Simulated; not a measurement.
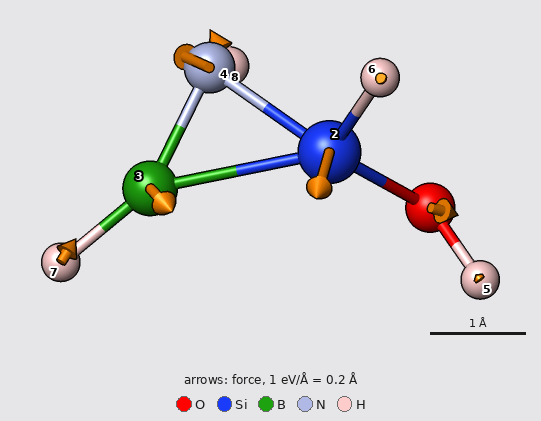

Starting geometry of BSiNH$_{4}$O with the computed forces as orange arrows. A ball-and-stick model, seen at a tilt.

The run was meant to prepare an end point of a later path (torsion) calculation, from a guessed geometry; whether the relaxed structure still is that end point isn't judged here.

These are results of RKS PBE-D4/STO-3G, not measurements.

The input:
```yaml
crystal:
  periodic: [false, false, false]
  atoms:
    - { symbol: O, position_ang: [-0.564, 0.8939, -1.4041] }
    - { symbol: Si, position_ang: [0.1617, 0.7536, 0.1027] }
    - { symbol: B, position_ang: [1.49321, 2.18841, 0.41404] }
    - { symbol: "N", position_ang: [1.85788, 0.86828, -0.02782] }
    - { symbol: H, position_ang: [-1.5545, 1.128, -1.208] }
    - { symbol: H, position_ang: [-0.16802, -0.41115, 0.95953] }
    - { symbol: H, position_ang: [1.76086, 3.34873, 0.69433] }
    - { symbol: H, position_ang: [2.07151, 0.95703, -1.06751] }
basis:
  gaussian: { orbitals: STO-3G }
hamiltonian:
  xc: pbe
  dispersion: d4
relax:
  f_tol: 0.015
  max_steps: 40
output:
  orbitals: {}
```

Run as
```bash
dft run input.yaml --threads 1 --pin off --max-ram 2048MiB --backend cpu --events-out ev --progress --plain --runs-dir out
```

What follows when this structure is relaxed?

Answer. It isn't relaxed: the largest force vector, on Si2, is 4.99 eV/Å. The final displacements follow the starting forces only in part (cosine between the two patterns 0.32). The largest move after the best rigid fit is that of H5, 0.81 Å. Largest moves by element: H 0.81 Å, O 0.68 Å, N 0.45 Å, Si 0.33 Å, B 0.04 Å. Some distances before and after: Si2–N4 1.705 → 1.799 Å, Si2–B3 1.982 → 1.895 Å, B3–N4 1.439 → 1.380 Å, B3–H7 1.223 → 1.172 Å. Bond angles that change, for instance: Si2–N4–H8 106.3° → 152.4°, B3–N4–H8 105.9° → 135.8°, N4–B3–H7 152.3° → 138.6°. Among other motions, torsion angles change about O1–Si2 by about 90°. Over 14 accepted moves (16 points after the start) the energy falls by 184.6 kJ/mol. Largest force component: 4.1 eV/Å at the start, 0.0078 eV/Å at the end. The line search rejected the trial steps at points 12, 14 of the run, counted from 0. Cost: 31 s on 1 thread of Arm Neoverse V1, on a shared host, peak memory 0.14 GiB.

Limits of the set-up: STO-3G is a minimal basis, so the numbers are rough.
